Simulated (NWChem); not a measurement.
# How basis sets differ on SiH2SF (SMILES F[SiH2][S])

SiH2SF has 5 atoms, charge 0, and is taken as a doublet. As SMILES, `F[SiH2][S]`. Geometry: relaxed at PBE0-D4/def2-TZVP.

Each level gives the vertical ionisation energy (to the singlet cation) (eV). The values are calculated.

```
                         level          kind  program  value (eV)  CPU time (all runs)
                      UHF/MINI  Hartree–Fock   NWChem       12.30                2.2 s
UHF/SBKJC-VDZ (core potential)  Hartree–Fock   NWChem       11.54                1.7 s
  UHF/LANL2DZ (core potential)  Hartree–Fock   NWChem       11.68                2.5 s
               UHF/DGauss-DZVP  Hartree–Fock   NWChem       11.41                 19 s
                     UHF/MIDI!  Hartree–Fock   NWChem       11.45                4.5 s
                 UHF/jorge-DZP  Hartree–Fock   NWChem       11.41                 19 s
                 UHF/jorge-TZP  Hartree–Fock   NWChem       11.37                100 s
```

The values span 11.37 to 12.30 eV. Without the sets that lack polarisation functions the rows with a basis span only 11.37 to 11.45 eV. Times are those of the runs behind each value, whatever else they computed, on shared processors: orders of magnitude only.

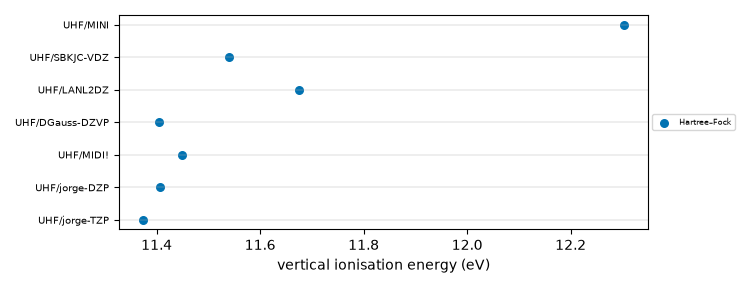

The values of the table, level by level.

Run times: 14 timed runs behind this (inputs of 5 atoms) took 0.74 to 67 s of wall time each (median 2.3 s), on one thread of AMD EPYC 9R45 (Zen 5). Launch command of the longest: `nwchem work.nw > work.out`. The hosts were shared, so the times are rough.
